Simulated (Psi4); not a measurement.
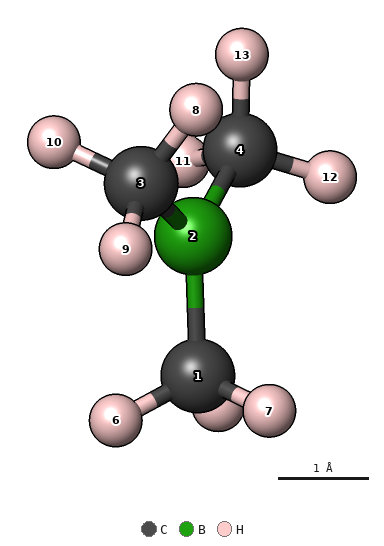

Figure 1. The structure as given in the input (ball-and-stick view, seen at an oblique angle; atoms are numbered from 1 in the order of the input). Bond lengths as drawn: B–C 1.57 Å and C–H 1.09 to 1.10 Å.

## Single-point calculation of C$_{3}$H$_{9}$B

C$_{3}$H$_{9}$B, computed with MP2/def2-QZVPP, RHF (Psi4 1.11).

The geometry was optimised with PBE0/def2-TZVP.

### Log
```
=> Loading Basis Set <=

    Name: DEF2-QZVPP
    Role: ORBITAL
    Keyword: BASIS

         ---------------------------------------------------------
                                   SCF
                              RHF Reference
                        2 Threads,   5245 MiB Core
         ---------------------------------------------------------

  ==> Geometry <==

    Molecular point group: c1
    Full point group: C1

    Geometry (in Angstrom), charge = 0, multiplicity = 1:

       Center              X                  Y                   Z               Mass
    ------------   -----------------  -----------------  -----------------  -----------------
         C            0.002989804947    -0.001049558758    -1.565780428473    12.000000000000
         B            0.002989804947    -0.001049558758     0.002820571527    11.009305360000
         C            0.002989804947    -1.360454708497     0.784607287638    12.000000000000
         C           -0.005202542138     1.361374824061     0.781158952149    12.000000000000
         H           -0.196247324638     0.964927390144    -2.034507586710     1.007825032230
         H           -0.678352874025    -0.751207111196    -1.980104508263     1.007825032230
         H            1.004651502601    -0.321389618574    -1.888214439230     1.007825032230
         H            0.699844478925    -1.352623429441     1.628755662230     1.007825032230
         H            0.186178082083    -2.247999070787     0.174962407714     1.007825032230
         H           -0.992239678807    -1.476644823338     1.237985470643     1.007825032230
         H           -0.941291377223     1.890761102678     0.559497983096     1.007825032230
         H            0.783930899541     2.023380318438     0.405028484101     1.007825032230
         H            0.091613769695     1.283801697350     1.865954035901     1.007825032230

  Running in c1 symmetry.

  Rotational constants: A =      0.24559  B =      0.24378  C =      0.13101 [cm^-1]
  Rotational constants: A =   7362.48764  B =   7308.36924  C =   3927.61815 [MHz]
  Nuclear repulsion =  112.801079420222408

  Charge       = 0
  Multiplicity = 1
  Electrons    = 32
  Nalpha       = 16
  Nbeta        = 16

  ==> Algorithm <==

  SCF Algorithm Type is DF.
  DIIS enabled.
  MOM disabled.
  Fractional occupation disabled.
  Guess Type is SAD.
  Energy threshold   = 1.00e-08
  Density threshold  = 1.00e-08
  Integral threshold = 1.00e-12

  ==> Primary Basis <==

  Basis Set: DEF2-QZVPP
    Blend: DEF2-QZVPP
    Number of shells: 158
    Number of basis functions: 498
    Number of Cartesian functions: 603
    Spherical Harmonics?: true
    Max angular momentum: 4

   => Loading Basis Set <=

    Name: (DEF2-QZVPP AUX)
    Role: JKFIT
    Keyword: DF_BASIS_SCF

  ==> Integral Setup <==

  DFHelper Memory: AOs need 0.845 GiB; user supplied 3.842 GiB.
  SCF_SUBTYPE=INCORE selected. In-core MEM_DF algorithm will be used.
  Using in-core AOs.

  ==> MemDFJK: Density-Fitted J/K Matrices <==

    J tasked:                   Yes
    K tasked:                   Yes
    wK tasked:                   No
    Memory [MiB]:              3933
    Algorithm:                 Core
    Schwarz Cutoff:           1E-12
    Mask sparsity (%):       7.4644
    Fitting Condition:        1E-10

   => Auxiliary Basis Set <=

  Basis Set: (DEF2-QZVPP AUX)
    Blend: DEF2-UNIVERSAL-JKFIT
    Number of shells: 154
    Number of basis functions: 462
    Number of Cartesian functions: 536
    Spherical Harmonics?: true
    Max angular momentum: 4

  Minimum eigenvalue in the overlap matrix is 5.8443003769E-05.
  Reciprocal condition number of the overlap matrix is 5.3446274472E-06.
    Using symmetric orthogonalization.

  ==> Pre-Iterations <==

  SCF Guess: Superposition of Atomic Densities via on-the-fly atomic UHF (no occupation information).

   -------------------------
    Irrep   Nso     Nmo
   -------------------------
     A        498     498
   -------------------------
    Total     498     498
   -------------------------

  ==> Iterations <==

                           Total Energy        Delta E     RMS |[F,P]|

   @DF-RHF iter SAD:  -142.63795497149599   -1.42638e+02   0.00000e+00
   @DF-RHF iter   1:  -143.34673898674328   -7.08784e-01   1.32614e-03 ADIIS/DIIS
   @DF-RHF iter   2:  -143.55922303098566   -2.12484e-01   5.85760e-04 ADIIS/DIIS
   @DF-RHF iter   3:  -143.60374497803392   -4.45219e-02   9.01396e-05 DIIS
   @DF-RHF iter   4:  -143.60654452912812   -2.79955e-03   1.64502e-05 DIIS
   @DF-RHF iter   5:  -143.60662577531173   -8.12462e-05   4.51096e-06 DIIS
   @DF-RHF iter   6:  -143.60663067941721   -4.90411e-06   6.29475e-07 DIIS
   @DF-RHF iter   7:  -143.60663083213001   -1.52713e-07   1.17208e-07 DIIS
   @DF-RHF iter   8:  -143.60663083816689   -6.03688e-09   3.05727e-08 DIIS
   @DF-RHF iter   9:  -143.60663083869275   -5.25858e-10   9.60673e-09 DIIS
  Energy and wave function converged.

  ==> Post-Iterations <==

    Orbital Energies [Eh]
    ---------------------

    Doubly Occupied:

       1A    -11.185530     2A    -11.185519     3A    -11.185415
       4A     -7.577847     5A     -0.978063     6A     -0.918173
       7A     -0.917579     8A     -0.608605     9A     -0.569234
      10A     -0.568903    11A     -0.560675    12A     -0.524372
      13A     -0.523218    14A     -0.512131    15A     -0.437868
      16A     -0.437549

    Virtual:

      17A      0.095801    18A      0.115042    19A      0.118217
      20A      0.118456    21A      0.137040    22A      0.165847
      23A      0.166958    24A      0.169938    25A      0.178746
      26A      0.183669    27A      0.216143    28A      0.229219
      29A      0.232441    30A      0.242518    31A      0.251092
      32A      0.261828    33A      0.284974    34A      0.300161
      35A      0.309013    36A      0.317493    37A      0.320323
      38A      0.337215    39A      0.354641    40A      0.425341
      41A      0.427203    42A      0.430040    43A      0.450149
      44A      0.451399    45A      0.455076    46A      0.462114
      47A      0.473448    48A      0.478455    49A      0.519343
      50A      0.539860    51A      0.545243    52A      0.558566
      53A      0.562877    54A      0.619222    55A      0.620830
      56A      0.648497    57A      0.654822    58A      0.676912
      59A      0.688322    60A      0.710329    61A      0.728539
      62A      0.758857    63A      0.764751    64A      0.777333
      65A      0.780256    66A      0.807734    67A      0.831119
      68A      0.842982    69A      0.843711    70A      0.862864
      71A      0.870029    72A      0.884453    73A      0.904232
      74A      0.907126    75A      0.923902    76A      0.926982
      77A      0.935558    78A      0.939790    79A      0.980665
      80A      1.006765    81A      1.013810    82A      1.016187
      83A      1.025163    84A      1.027681    85A      1.039393
      86A      1.078806    87A      1.084039    88A      1.094173
      89A      1.098838    90A      1.127962    91A      1.165707
      92A      1.176645    93A      1.183982    94A      1.192649
      95A      1.197617    96A      1.202899    97A      1.212817
      98A      1.226798    99A      1.251186   100A      1.257381
     101A      1.271811   102A      1.290381   103A      1.304155
     104A      1.319496   105A      1.341083   106A      1.361065
     107A      1.368188   108A      1.398734   109A      1.441703
     110A      1.450544   111A      1.453520   112A      1.515616
     113A      1.540944   114A      1.550873   115A      1.572390
     116A      1.577755   117A      1.595660   118A      1.603178
     119A      1.610846   120A      1.624065   121A      1.643805
     122A      1.649869   123A      1.695856   124A      1.700097
     125A      1.722838   126A      1.767770   127A      1.791440
     128A      1.842853   129A      1.853370   130A      1.943700
     131A      1.946356   132A      1.985446   133A      1.999696
     134A      2.046271   135A      2.080574   136A      2.097892
     137A      2.100147   138A      2.147389   139A      2.150451
     140A      2.186555   141A      2.195606   142A      2.204745
     143A      2.209786   144A      2.216434   145A      2.245435
     146A      2.253813   147A      2.260025   148A      2.300872
     149A      2.316547   150A      2.323108   151A      2.337219
     152A      2.340679   153A      2.354592   154A      2.383593
     155A      2.389141   156A      2.400565   157A      2.416800
     158A      2.421585   159A      2.436976   160A      2.471366
     161A      2.480174   162A      2.499147   163A      2.501863
     164A      2.506063   165A      2.531204   166A      2.556662
     167A      2.579172   168A      2.594471   169A      2.608451
     170A      2.612967   171A      2.630092   172A      2.653670
     173A      2.683472   174A      2.695134   175A      2.710664
     176A      2.751021   177A      2.760505   178A      2.781360
     179A      2.798917   180A      2.819325   181A      2.825514
     182A      2.838182   183A      2.850860   184A      2.890997
     185A      2.916287   186A      2.923662   187A      2.930262
     188A      2.947200   189A      2.957336   190A      2.976693
     191A      2.986643   192A      3.010482   193A      3.048266
     194A      3.058734   195A      3.077796   196A      3.081599
     197A      3.091465   198A      3.123359   199A      3.133648
     200A      3.140629   201A      3.155307   202A      3.171285
     203A      3.189641   204A      3.212118   205A      3.220726
     206A      3.228184   207A      3.244975   208A      3.265509
     209A      3.283664   210A      3.288783   211A      3.321777
     212A      3.333347   213A      3.361050   214A      3.369754
     215A      3.376281   216A      3.388151   217A      3.480140
     218A      3.498839   219A      3.508219   220A      3.528751
     221A      3.556062   222A      3.568919   223A      3.587379
     224A      3.595547   225A      3.598981   226A      3.650439
     227A      3.652244   228A      3.695322   229A      3.708112
     230A      3.716162   231A      3.759176   232A      3.763958
     233A      3.784915   234A      3.798856   235A      3.826303
     236A      3.855656   237A      3.874135   238A      3.882014
     239A      3.903198   240A      3.939047   241A      4.054113
     242A      4.062056   243A      4.087116   244A      4.135331
     245A      4.152106   246A      4.178188   247A      4.194664
     248A      4.197490   249A      4.211598   250A      4.244247
     251A      4.257140   252A      4.270910   253A      4.329390
     254A      4.342962   255A      4.359753   256A      4.406504
     257A      4.417401   258A      4.430170   259A      4.518223
     260A      4.535200   261A      4.562610   262A      4.597848
     263A      4.653028   264A      4.698744   265A      4.747826
     266A      4.760155   267A      4.776424   268A      4.814297
     269A      4.824951   270A      4.829305   271A      4.963260
     272A      5.029383   273A      5.049391   274A      5.129780
     275A      5.171705   276A      5.270513   277A      5.281195
     278A      5.713115   279A      5.725118   280A      5.777092
     281A      5.791606   282A      5.823064   283A      5.847876
     284A      5.855001   285A      5.866564   286A      5.883919
     287A      5.894648   288A      5.931658   289A      5.981667
     290A      6.128351   291A      6.145151   292A      6.154388
     293A      6.173802   294A      6.178294   295A      6.208764
     296A      6.213543   297A      6.231535   298A      6.235785
     299A      6.245475   300A      6.262626   301A      6.291948
     302A      6.298224   303A      6.306834   304A      6.321711
     305A      6.335173   306A      6.351632   307A      6.362656
     308A      6.448119   309A      6.456650   310A      6.457305
     311A      6.464263   312A      6.504217   313A      6.517560
     314A      6.545469   315A      6.552675   316A      6.580274
     317A      6.584599   318A      6.588934   319A      6.619183
     320A      6.629282   321A      6.634085   322A      6.648854
     323A      6.666687   324A      6.669705   325A      6.699562
     326A      6.708656   327A      6.724695   328A      6.734871
     329A      6.758672   330A      6.780909   331A      6.790165
     332A      6.823026   333A      6.827728   334A      6.832848
     335A      6.837487   336A      6.885619   337A      6.909922
     338A      6.953699   339A      6.963468   340A      6.975258
     341A      6.987288   342A      6.991204   343A      6.998540
     344A      7.004808   345A      7.034743   346A      7.042986
     347A      7.054372   348A      7.085450   349A      7.237963
     350A      7.278285   351A      7.287533   352A      7.291449
     353A      7.356132   354A      7.360604   355A      7.392164
     356A      7.448056   357A      7.472633   358A      7.502552
     359A      7.504735   360A      7.511906   361A      7.548311
     362A      7.677598   363A      7.686145   364A      7.706413
     365A      7.784541   366A      7.788157   367A      7.795943
     368A      7.833667   369A      7.835259   370A      7.840867
     371A      7.882679   372A      7.884186   373A      7.890485
     374A      7.910435   375A      7.927576   376A      7.930317
     377A      7.967909   378A      7.986256   379A      7.992064
     380A      8.017202   381A      8.034478   382A      8.049837
     383A      8.056390   384A      8.088097   385A      8.106711
     386A      8.116761   387A      8.130091   388A      8.144562
     389A      8.147240   390A      8.166210   391A      8.180198
     392A      8.190756   393A      8.194886   394A      8.214837
     395A      8.222378   396A      8.243367   397A      8.256637
     398A      8.288264   399A      8.340631   400A      8.380151
     401A      8.418029   402A      8.429339   403A      8.442131
     404A      8.486533   405A      8.500228   406A      8.523174
     407A      8.629520   408A      8.635563   409A      8.685007
     410A      8.706886   411A      8.708111   412A      8.726216
     413A      8.728817   414A      8.741297   415A      8.755056
     416A      8.771291   417A      8.785420   418A      8.798897
     419A      8.799650   420A      8.809367   421A      8.824344
     422A      8.833033   423A      8.839954   424A      8.844853
     425A      8.863175   426A      8.867161   427A      8.881706
     428A      8.889684   429A      8.912351   430A      8.940347
     431A      8.992386   432A      9.001125   433A      9.010063
     434A      9.028196   435A      9.033593   436A      9.090720
     437A      9.104342   438A      9.106279   439A      9.133263
     440A      9.253755   441A      9.270116   442A      9.296976
     443A      9.307278   444A      9.326910   445A      9.342246
     446A      9.358499   447A      9.373785   448A      9.379914
     449A      9.386464   450A      9.398492   451A      9.411280
     452A      9.464459   453A      9.481970   454A      9.516642
     455A     10.147022   456A     10.151781   457A     10.153050
     458A     10.158235   459A     10.165269   460A     10.233887
     461A     10.263750   462A     10.265915   463A     10.267373
     464A     10.296661   465A     10.329216   466A     10.334142
     467A     10.384824   468A     10.395846   469A     10.399690
     470A     10.515534   471A     10.544197   472A     10.550998
     473A     10.655229   474A     10.672394   475A     10.681453
     476A     10.799798   477A     10.807725   478A     10.811248
     479A     10.937687   480A     10.992066   481A     11.011912
     482A     12.370461   483A     12.517126   484A     12.535492
     485A     12.671021   486A     12.679692   487A     12.837207
     488A     13.696808   489A     13.743585   490A     13.754636
     491A     20.684869   492A     29.973775   493A     29.979145
     494A     30.105758   495A    104.654114   496A    150.562335
     497A    150.568785   498A    150.704738

    Final Occupation by Irrep:
              A
    DOCC [    16 ]
    NA   [    16 ]
    NB   [    16 ]

  @DF-RHF Final Energy:  -143.60663083869275

   => Energetics <=

    Nuclear Repulsion Energy =            112.8010794202224076
    One-Electron Energy =                -415.4340524247942312
    Two-Electron Energy =                 159.0263421658790435
    Total Energy =                       -143.6066308386927517

Computation Completed

Properties will be evaluated at   0.000000,   0.000000,   0.000000 [a0]

Properties computed using the SCF density matrix

 Multipole Moments:

 ------------------------------------------------------------------------------------
     Multipole            Electronic (a.u.)      Nuclear  (a.u.)        Total (a.u.)
 ------------------------------------------------------------------------------------

 L = 1.  Multiply by 2.5417464519 to convert [e a0] to [Debye]
 Dipole X            :          0.0360667           -0.0421430           -0.0060762
 Dipole Y            :         -0.0122659            0.0131941            0.0009282
 Dipole Z            :          0.0281675           -0.0314163           -0.0032488
 Magnitude           :                                                    0.0069524

 ------------------------------------------------------------------------------------

	total time  =          7 seconds =       0.12 minutes

  //>>>>>>>>>>>>>>>>>>>>>>>>>>>>>>>>>>>//
  //               DFMP2               //
  //<<<<<<<<<<<<<<<<<<<<<<<<<<<<<<<<<<<//

   => Loading Basis Set <=

    Name: (DEF2-QZVPP AUX)
    Role: RIFIT
    Keyword: DF_BASIS_MP2

	 --------------------------------------------------------
	                          DF-MP2
	      2nd-Order Density-Fitted Moller-Plesset Theory
	              RMP2 Wavefunction,   2 Threads

	 --------------------------------------------------------

   => Auxiliary Basis Set <=

  Basis Set: (DEF2-QZVPP AUX)
    Blend: DEF2-QZVPP-RI
    Number of shells: 276
    Number of basis functions: 1068
    Number of Cartesian functions: 1403
    Spherical Harmonics?: true
    Max angular momentum: 5

	 --------------------------------------------------------
	                 NBF =   498, NAUX =  1068
	 --------------------------------------------------------
	   CLASS    FOCC     OCC    AOCC    AVIR     VIR    FVIR
	   PAIRS       4      16      12     482     482       0
	 --------------------------------------------------------

	-----------------------------------------------------------
	 ==================> DF-MP2 Energies <====================
	-----------------------------------------------------------
	 Reference Energy          =    -143.6066308386927517 [Eh]
	 Singles Energy            =      -0.0000000000000000 [Eh]
	 Same-Spin Energy          =      -0.1382580347466237 [Eh]
	 Opposite-Spin Energy      =      -0.5402074240073430 [Eh]
	 Correlation Energy        =      -0.6784654587539667 [Eh]
	 Total Energy              =    -144.2850962974467279 [Eh]
	-----------------------------------------------------------
	 ================> DF-SCS-MP2 Energies <==================
	-----------------------------------------------------------
	 SCS Same-Spin Scale       =       0.3333333333333333 [-]
	 SCS Opposite-Spin Scale   =       1.2000000000000000 [-]
	 SCS Same-Spin Energy      =      -0.0460860115822079 [Eh]
	 SCS Opposite-Spin Energy  =      -0.6482489088088116 [Eh]
	 SCS Correlation Energy    =      -0.6943349203910195 [Eh]
	 SCS Total Energy          =    -144.3009657590837662 [Eh]
	-----------------------------------------------------------

	total time  =          6 seconds =       0.10 minutes
```

### Standard output
```
mp2/def2-QZVPP energy: -144.2850962974 Eh
```

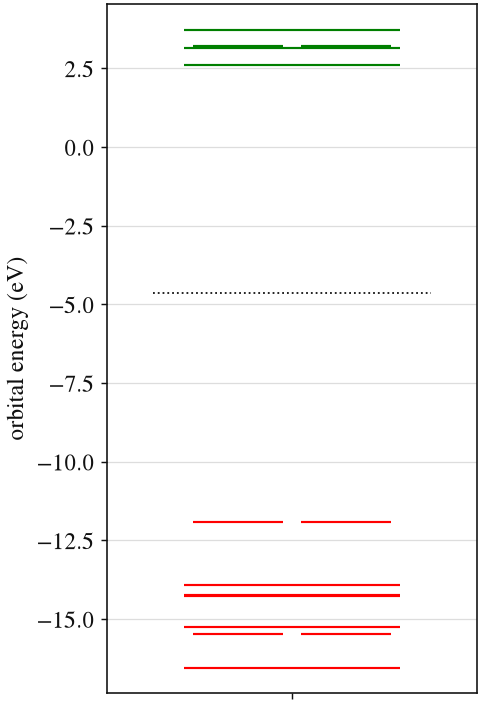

Figure 2. Orbital energies near the frontier (SCF reference); the dotted line parts filled from empty levels, and levels within 0.02 eV of each other stand side by side. Highest filled −11.91 eV, lowest empty 2.61 eV, 14.52 eV apart.

This output came from the following input.

### Input file (run.py)
```python
import psi4

psi4.set_memory(5500000000)
psi4.set_num_threads(2)
psi4.core.set_output_file('run.log', False)

geom = psi4.geometry("""
0 1
C
B 1 1.568601
C 2 1.568175 1 119.90298
C 2 1.569101 3 120.3577 1 179.65332
H 1 1.092022 2 115.41862 3 168.34591
H 1 1.094819 5 109.2761 2 127.5959
H 1 1.099958 5 107.33375 6 113.17406
H 3 1.094648 2 112.22512 1 136.55216
H 3 1.092227 8 109.23712 2 129.06271
H 3 1.099788 9 107.21899 8 -113.28225
H 4 1.098019 2 108.84068 3 -115.79524
H 4 1.096566 11 104.66712 2 118.15722
H 4 1.091866 12 108.65486 11 -115.27882
symmetry c1
""")

psi4.set_options(dict(reference='rhf', scf_type='df', num_frozen_docc=4))

e = psi4.energy("mp2/def2-QZVPP")
print(f'mp2/def2-QZVPP energy: {e:.10f} Eh')
```

Command:
```bash
python run.py
```

### Summary

```csv
quantity,value
outcome,converged
total energy,−144.285096 hartree
SCF energy,−143.606631 hartree
MP2 energy,−144.285096 hartree
correlation energy,−0.678465 hartree
basis functions,498
HOMO of the SCF reference,−11.91 eV
LUMO of the SCF reference,2.61 eV
hardware,"2 threads of Intel Xeon (Granite Rapids), 64 GiB of memory available, shared host"
wall time,15 s (CPU time 27 s)
peak memory,2.3 GiB
```
